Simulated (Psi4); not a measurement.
# SnCl2: geometry relaxation (part 1 of 2)

- system: SnCl2
- method: PBE0/3-21G, RKS, dispersion D3(BJ) (Psi4 1.11)

The geometry comes from this level: GFN2-xTB.

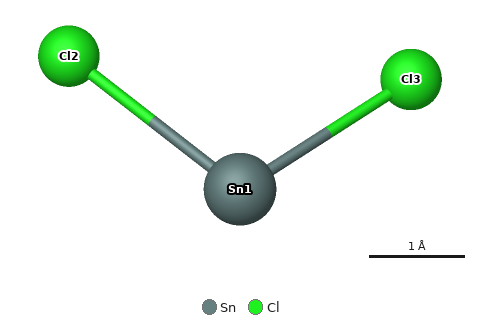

**Figure 1.** The structure as given in the input (ball-and-stick view, seen at a tilt; atoms are numbered from 1 in the order of the input). Sticks mark near contacts. Bond lengths as drawn: Cl–Sn 2.38 Å.

**Summary**

| quantity | value |
| --- | --- |
| outcome | converged |
| total energy | −6914.639679 hartree |
| dispersion energy | −0.003193 hartree |
| basis functions | 59 |
| HOMO | −8.15 eV |
| LUMO | −3.64 eV |
| dipole moment | 4.49 D |
| hardware | 1 thread of Intel Xeon @ 2.50GHz (Skylake/Cascade Lake), 189 GiB of memory available, shared host |
| wall time | 3.6 min |
| peak memory | 0.6 GiB |

**Input file (run_ase.py)**
```python
import numpy as np
from ase.calculators.psi4 import Psi4
from ase import Atoms
from ase.optimize import FIRE

a = Atoms(['Sn', 'Cl', 'Cl'], positions=[
    [0.004910, -0.007160, -1.023740],
    [1.812600, -0.019020, 0.521020],
    [-1.817510, 0.026180, 0.502720],
])
calc = Psi4(atoms=a, method='pbe0-d3bj', basis='3-21G', memory='1600MB', num_threads=1, charge=0, multiplicity=1, label='calc')
calc.psi4.set_options({'scf_type': 'pk'})
a.calc = calc

opt = FIRE(a)
done = opt.run(fmax=0.01, steps=40)
print('converged:', done)
for s, p in zip(a.symbols, a.positions):
    print(f'{s:2s} {p[0]:12.6f} {p[1]:12.6f} {p[2]:12.6f}')
```

Command:
```bash
python run_ase.py
```

**Log**
```
gradient() will perform analytic gradient computation.

   => Loading Basis Set <=

    Name: 3-21G
    Role: ORBITAL
    Keyword: BASIS

   => PBE0-D3(BJ): Empirical Dispersion <=

        s6 =       1.000000
        s8 =       1.217700
        a1 =       0.414500
        a2 =       4.859300

         ---------------------------------------------------------
                                   SCF
                              RKS Reference
                        1 Threads,   1525 MiB Core
         ---------------------------------------------------------

  ==> Geometry <==

    Molecular point group: c1
    Full point group: C1

    Geometry (in Angstrom), charge = 0, multiplicity = 1:

       Center              X                  Y                   Z               Mass
    ------------   -----------------  -----------------  -----------------  -----------------
         SN           0.002880560301    -0.004093886598    -0.585213996492   119.902201630000
         CL           1.862482088933    -0.016233818781     1.012653919707    34.968852682000
         CL          -1.872359036430     0.030271054169     0.993944559294    34.968852682000

  Running in c1 symmetry.

  Rotational constants: A =      0.15123  B =      0.06911  C =      0.04743 [cm^-1]
  Rotational constants: A =   4533.69944  B =   2071.77850  C =   1421.97447 [MHz]
  Nuclear repulsion =  407.854610938423605

  Charge       = 0
  Multiplicity = 1
  Electrons    = 84
  Nalpha       = 42
  Nbeta        = 42

  ==> Algorithm <==

  SCF Algorithm Type is PK.
  DIIS enabled.
  MOM disabled.
  Fractional occupation disabled.
  Guess Type is SAD.
  Energy threshold   = 1.00e-08
  Density threshold  = 1.00e-08
  Integral threshold = 1.00e-12

  ==> Primary Basis <==

  Basis Set: 3-21G
    Blend: 3-21G
    Number of shells: 27
    Number of basis functions: 59
    Number of Cartesian functions: 59
    Spherical Harmonics?: false
    Max angular momentum: 2

  ==> DFT Potential <==

   => LibXC <=

    Version 7.1.2

   => Composite Functional: PBE0-D3BJ2B <=

    PBE0-d3bj2b Hyb-GGA Exchange-Correlation Functional

    Deriv               =              1
    GGA                 =           TRUE
    Meta                =          FALSE

    Exchange Hybrid     =           TRUE
    MP2 Hybrid          =          FALSE

   => Exchange Functionals <=

    0.7500   Perdew, Burke & Ernzerhof

   => Exact (HF) Exchange <=

    0.2500               HF

   => Correlation Functionals <=

    1.0000   Perdew, Burke & Ernzerhof

   => LibXC Density Thresholds  <==

    XC_HYB_GGA_XC_PBEH:  1.00E-15

   => Molecular Quadrature <=

    Radial Scheme          =       TREUTLER
    Pruning Scheme         =           NONE
    Nuclear Scheme         =       TREUTLER

    Blocking Scheme        =         OCTREE
    BS radius alpha        =              1
    Pruning alpha          =              1
    Radial Points          =             75
    Spherical Points       =            302
    Total Points           =          62939
    Total Blocks           =            559
    Max Points             =            256
    Max Functions          =             52
    Weights Tolerance      =       1.00E-15

  ==> Integral Setup <==

  Using in-core PK algorithm.
   Calculation information:
      Number of atoms:                   3
      Number of AO shells:              27
      Number of primitives:             63
      Number of atomic orbitals:        59
      Number of basis functions:        59

      Integral cutoff                 1.00e-12
      Number of threads:                 1

  Performing in-core PK
  Using 3134670 doubles for integral storage.
  We computed 52541 shell quartets total.
  Whereas there are 71631 unique shell quartets.

  ==> DiskJK: Disk-Based J/K Matrices <==

    J tasked:                  Yes
    K tasked:                  Yes
    wK tasked:                  No
    Memory [MiB]:             1076
    Schwarz Cutoff:          1E-12

  Cached 100.0% of DFT collocation blocks in 0.066 [GiB].

  Minimum eigenvalue in the overlap matrix is 1.2678837405E-03.
  Reciprocal condition number of the overlap matrix is 3.1187077582E-04.
    Using symmetric orthogonalization.

  ==> Pre-Iterations <==

  SCF Guess: Superposition of Atomic Densities via on-the-fly atomic UHF (no occupation information).

   -------------------------
    Irrep   Nso     Nmo
   -------------------------
     A         59      59
   -------------------------
    Total      59      59
   -------------------------

  ==> Iterations <==

                        Total Energy        Delta E     RMS |[F,P]|

   @RKS iter SAD: -6909.79581543874156   -6.90980e+03   0.00000e+00
   @RKS iter   1: -6914.50662643792111   -4.71081e+00   9.98885e-03 ADIIS/DIIS
   @RKS iter   2: -6914.62614152169863   -1.19515e-01   2.86214e-03 ADIIS/DIIS
   @RKS iter   3: -6914.63732616371817   -1.11846e-02   1.03957e-03 ADIIS/DIIS
   @RKS iter   4: -6914.63912312794764   -1.79696e-03   4.41625e-04 ADIIS/DIIS
   @RKS iter   5: -6914.63967623314420   -5.53105e-04   2.77490e-05 DIIS
   @RKS iter   6: -6914.63967926102305   -3.02788e-06   2.39006e-06 DIIS
   @RKS iter   7: -6914.63967927962040   -1.85973e-08   1.30525e-07 DIIS
   @RKS iter   8: -6914.63967927971862   -9.82254e-11   1.82664e-08 DIIS
   @RKS iter   9: -6914.63967927973408   -1.54614e-11   1.92384e-09 DIIS
  Energy and wave function converged.

  ==> Post-Iterations <==

   Electrons on quadrature grid:
      Ntotal   =   83.9999900661 ; deviation = -9.934e-06

    Orbital Energies [Eh]
    ---------------------

    Doubly Occupied:

       1A   -1025.354764     2A   -152.364987     3A   -141.974303
       4A   -141.973975     5A   -141.973603     6A   -100.983897
       7A   -100.983764     8A    -29.793459     9A    -25.409729
      10A    -25.408291    11A    -25.407199    12A    -17.999922
      13A    -17.999262    14A    -17.998487    15A    -17.998270
      16A    -17.997389    17A     -9.450036    18A     -9.449528
      19A     -7.190468    20A     -7.190383    21A     -7.185366
      22A     -7.185305    23A     -7.184078    24A     -7.183809
      25A     -4.896851    26A     -3.429802    27A     -3.425646
      28A     -3.422719    29A     -1.196171    30A     -1.194065
      31A     -1.191796    32A     -1.191519    33A     -1.187670
      34A     -0.832531    35A     -0.818043    36A     -0.492983
      37A     -0.381167    38A     -0.350373    39A     -0.348669
      40A     -0.331117    41A     -0.323833    42A     -0.299668

    Virtual:

      43A     -0.133867    44A     -0.051527    45A     -0.046211
      46A      0.164682    47A      0.216055    48A      0.216885
      49A      0.218740    50A      0.560009    51A      0.568919
      52A      0.606289    53A      0.606829    54A      0.627904
      55A      0.678241    56A      0.727522    57A      0.737946
      58A      2.537022    59A    207.934342

    Final Occupation by Irrep:
              A
    DOCC [    42 ]
    NA   [    42 ]
    NB   [    42 ]

  @RKS Final Energy: -6914.63967927973408

   => Energetics <=

    Nuclear Repulsion Energy =            407.8546109384236047
    One-Electron Energy =              -10353.1029450617206749
    Two-Electron Energy =                3194.0045277429403541
    DFT Exchange-Correlation Energy =    -163.3926802616486214
    Empirical Dispersion Energy =          -0.0031926377295846
    VV10 Nonlocal Energy =                  0.0000000000000000
    Total Energy =                      -6914.6396792797349917

Computation Completed

Properties will be evaluated at   0.000000,   0.000000,   0.000000 [a0]

Properties computed using the SCF density matrix

 Multipole Moments:

 ------------------------------------------------------------------------------------
     Multipole            Electronic (a.u.)      Nuclear  (a.u.)        Total (a.u.)
 ------------------------------------------------------------------------------------

 L = 1.  Multiply by 2.5417464519 to convert [e a0] to [Debye]
 Dipole X            :          0.0538294           -0.0451268            0.0087026
 Dipole Y            :         -0.0765032            0.0641348           -0.0123684
 Dipole Z            :        -10.9359954            9.1679578           -1.7680377
 Magnitude           :                                                    1.7681024

 ------------------------------------------------------------------------------------

	total time  =          3 seconds =       0.05 minutes

         ------------------------------------------------------------
                                   SCF GRAD
         ------------------------------------------------------------

  ==> Geometry <==

    Molecular point group: c1
    Full point group: C1

    Geometry (in Angstrom), charge = 0, multiplicity = 1:

       Center              X                  Y                   Z               Mass
    ------------   -----------------  -----------------  -----------------  -----------------
         SN           0.002880560301    -0.004093886598    -0.585213996492   119.902201630000
         CL           1.862482088933    -0.016233818781     1.012653919707    34.968852682000
         CL          -1.872359036430     0.030271054169     0.993944559294    34.968852682000

  Nuclear repulsion =  407.854610938423605

  ==> Basis Set <==

  Basis Set: 3-21G
    Blend: 3-21G
    Number of shells: 27
    Number of basis functions: 59
    Number of Cartesian functions: 59
    Spherical Harmonics?: false
    Max angular momentum: 2

  ==> DirectJKGrad: Integral-Direct SCF Gradients <==

    Gradient:                    1
    J tasked:                  Yes
    K tasked:                  Yes
    wK tasked:                  No
    Integrals threads:           1
    Schwarz Cutoff:          1E-12

  ==> DFT Potential <==

   => LibXC <=

    Version 7.1.2

   => Composite Functional: PBE0-D3BJ2B <=

    PBE0-d3bj2b Hyb-GGA Exchange-Correlation Functional

    Deriv               =              1
    GGA                 =           TRUE
    Meta                =          FALSE

    Exchange Hybrid     =           TRUE
    MP2 Hybrid          =          FALSE

   => Exchange Functionals <=

    0.7500   Perdew, Burke & Ernzerhof

   => Exact (HF) Exchange <=

    0.2500               HF

   => Correlation Functionals <=

    1.0000   Perdew, Burke & Ernzerhof

   => LibXC Density Thresholds  <==

    XC_HYB_GGA_XC_PBEH:  1.00E-15

   => Molecular Quadrature <=

    Radial Scheme          =       TREUTLER
    Pruning Scheme         =           NONE
    Nuclear Scheme         =       TREUTLER

    Blocking Scheme        =         OCTREE
    BS radius alpha        =              1
    Pruning alpha          =              1
    Radial Points          =             75
    Spherical Points       =            302
    Total Points           =          62939
    Total Blocks           =            559
    Max Points             =            256
    Max Functions          =             52
    Weights Tolerance      =       1.00E-15

  -Total Gradient:
     Atom            X                  Y                   Z
    ------   -----------------  -----------------  -----------------
       1       -0.000000829128     0.000001134418     0.000162106970
       2       -0.000003028724     0.000000389403     0.000050703883
       3        0.000002561110     0.000000319608     0.000050704242

	total time  =          3 seconds =       0.05 minutes
```

**Trajectory as extended XYZ (Å, eV, eV/Å), 34 frames, from step=0 to step=33**
```
3
Properties=species:S:1:pos:R:3:forces:R:3 step=0 energy=-188156.86010
Sn    0.0049   -0.0072   -1.0237    0.0107  -0.0095  -1.3437
Cl    1.8126   -0.0190    0.5210    0.7645  -0.0049   0.6640
Cl   -1.8175    0.0262    0.5027   -0.7752   0.0143   0.6599
3
Properties=species:S:1:pos:R:3:forces:R:3 step=1 energy=-188156.89297
Sn    0.0050   -0.0072   -1.0311    0.0073  -0.0067  -0.9546
Cl    1.8202   -0.0190    0.5337    0.5546  -0.0037   0.4711
Cl   -1.8253    0.0264    0.5154   -0.5618   0.0103   0.4679
3
Properties=species:S:1:pos:R:3:forces:R:3 step=2 energy=-188156.92483
Sn    0.0051   -0.0073   -1.0438    0.0022  -0.0024  -0.3401
Cl    1.8333   -0.0190    0.5554    0.2306  -0.0017   0.1670
Cl   -1.8388    0.0267    0.5370   -0.2328   0.0040   0.1652
3
Properties=species:S:1:pos:R:3:forces:R:3 step=3 energy=-188156.92691
Sn    0.0052   -0.0074   -1.0582   -0.0024   0.0021   0.2921
Cl    1.8489   -0.0191    0.5802   -0.0937   0.0001  -0.1476
Cl   -1.8547    0.0271    0.5617    0.0962  -0.0022  -0.1475
3
Properties=species:S:1:pos:R:3:forces:R:3 step=4 energy=-188156.92728
Sn    0.0052   -0.0074   -1.0578   -0.0023   0.0019   0.2775
Cl    1.8487   -0.0191    0.5795   -0.0867   0.0001  -0.1403
Cl   -1.8545    0.0270    0.5610    0.0891  -0.0021  -0.1403
```
